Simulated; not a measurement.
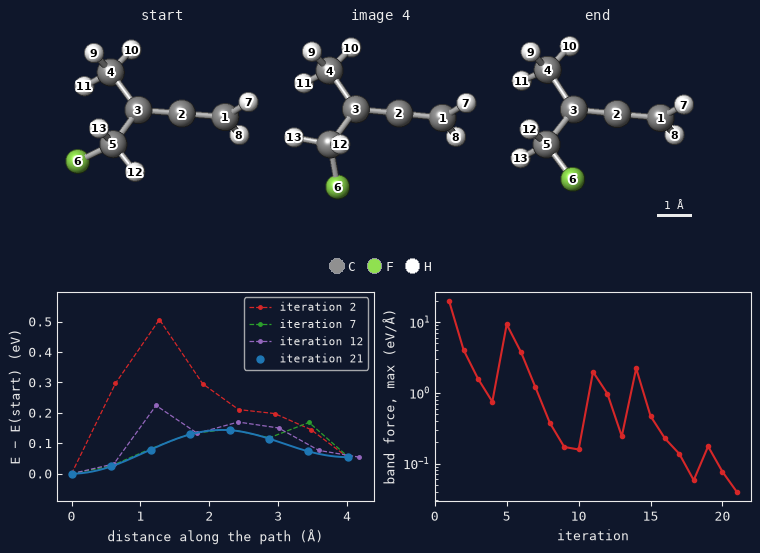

A nudged-elastic-band calculation for C5H7F. Images are numbered from 0 (start) to 7 (end). The plot follows the band through its iterations. A ball-and-stick model, seen at a tilt.

Theory: RKS BHLYP/6-31G*. Settings: 6 movable images; no climbing image; force threshold 0.05 eV/Å; iteration limit 60; starting path through a guess of the saddle point.

Question: Did the band converge, and can the barrier be trusted?

Answer: The run is converged, with reservations. The band converged in 21 iterations. The largest component of the band force went from 20 to 0.04 eV/Å. No image climbed, so unless symmetry puts the highest image on the saddle point, the true maximum along this path can be higher. The first iteration put the highest image at 4.283 eV. Forward barrier 0.143 eV, backward barrier 0.089 eV, with image 4 at the top; the reaction energy is +0.054 eV.

The run took 5.3 min on 2 threads of Arm Neoverse V2 (shared host), peak memory 0.23 GiB.
